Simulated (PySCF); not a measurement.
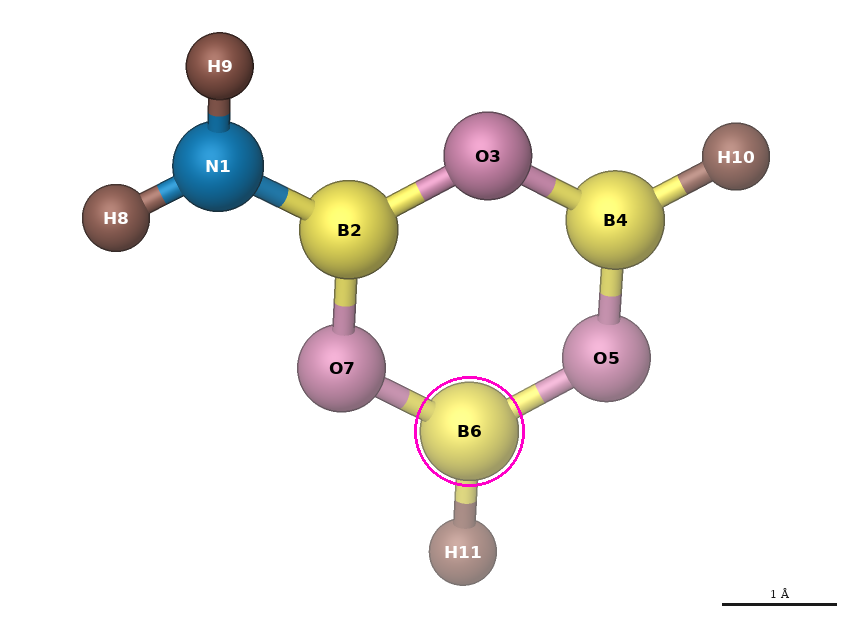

Orthographic view. Atoms fade into the background with distance from the viewer. The computed structure is the end point of a PBE0-D3(BJ)/def2-SVP optimisation. No frequency run is at hand to confirm it as a minimum.

Name the neighbours of the circled atom.

Answer. The circled atom is B6; it is bonded to O5, O7, H11.

Which atom is nearest the viewer?

Answer. H9, 1.3 Å in front of the mean position.

Which atom is farthest from the viewer?

Answer. H11, 1.5 Å behind the mean position.

What is the shortest path along bonds from the circled atom to H9?

Answer. B6–O7–B2–N1–H9, 4 bonds; through space the two are 4.49 Å apart.

Timing: the PBE0-D3(BJ)/def2-SVP geometry optimisation behind this (11 atoms in its input) needed 42 s of wall time on one thread of Arm Neoverse V1, with a peak memory of 0.51 GiB. The host was shared with other jobs, which can slow a run.
